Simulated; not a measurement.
Consider AsP (honeycomb bilayer).

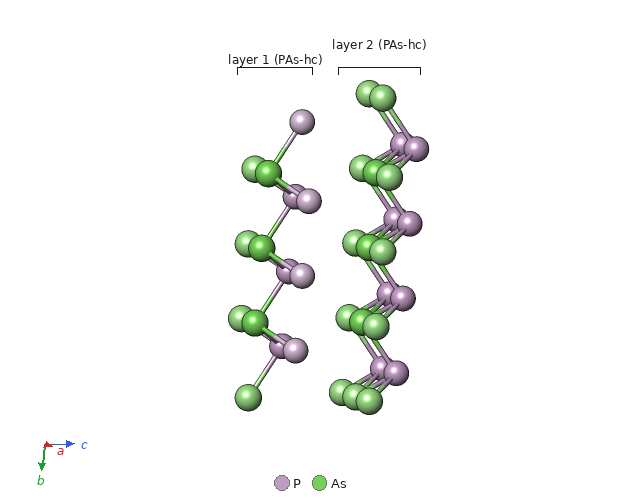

The structure (phosphorus pink, arsenic green). 1×3×1 cells are drawn. Some periodic images of atoms are drawn too.

The cell holds 4 atoms: 2 P and 2 As. Its edges and angles: a = 3.439 Å, b = 3.439 Å, c = 34.200 Å, α = 90.0°, β = 90.0°, γ = 120.0°. Regions: layer 1 (PAs-hc), 2 atoms (1 P and 1 As); layer 2 (PAs-hc), 2 atoms (1 P and 1 As). Vacuum lies along c.

```xyz
4
Lattice="3.4393 0.0000 0.0000 -1.7196 2.9785 0.0000 0.0000 0.0000 34.2000" Properties=species:S:1:pos:R:3
P     0.0000    1.9857   15.6578
As    1.7196    0.9928   14.3379
P     0.0000    0.0000   19.8621
As    1.7196    0.9928   18.5463
```

The structure was relaxed with PBE-D3(BJ). At the settings of the band run the largest force is still 0.11 eV/Å. The runs that relaxed it are not among those shown. PAW set soft_2, made with PBE.

Gaps computed with an electronic-structure code without a self-energy: PBE 0.55 eV, PBE+SOC 0.52 eV and HSE06 1.11 eV.

Question: Estimate the G0W0@PBE gap with 6×6×1 mesh, 516 empty bands, screening to 75 eV, default PAW files.

About 1.31 eV: on its mesh the run moves the gap from 0.65 eV by +0.77 eV, and the mesh misses the edges by 0.11 eV. Among the scalar-relativistic levels given, HSE06 is nearest (−0.20 eV). Bands and cutoff are finite, so the gap is not at the basis limit. The miss can reach some tenths of an eV and take either sign; the mesh is an error of its own. The mesh in the plane is coarse for a sheet; gap and any exciton binding can still move on denser ones. The many-body steps are scalar-relativistic: spin-orbit coupling is not in them.

Wall times in the study that this comes from, which may hold more runs than are used here (AsP, 4 atoms, k-mesh 6×6×1, cutoff 420 eV), all on 4 threads of Arm Neoverse V2, shared host:

| run | level | empty bands | screening cutoff | frequencies | wall time |
| --- | --- | --- | --- | --- | --- |
| SCF and bands | PBE | – | – | – | 3.6 s |
| G0W0 | PBE | 516 | 75 eV | contour deformation | 5.3 min |
| SCF and bands | HSE06 | – | – | – | 95 s |
| SCF and bands | PBE, spin-orbit | – | – | – | 16 s |

[Paths, hosts, dates, memory and timing lines, banners, echoed tables and standing remarks are left out of the program output.]

[Logs are printed without paths, hosts, clocks, repeated set-up lines and the standing remarks that a program may print on its own settings, such as how far it seeks lower states.]

[Runs of the session that timed out or met a known fault of the program may be left out.]

[Cells called generated may have been cut or substituted from an entry of the Crystallography Open Database or the Materials Project.]

[Hosts, paths, dates, database ids (printed as entryN), source tags and the programs' standing remarks are cut or masked in the printed files.]
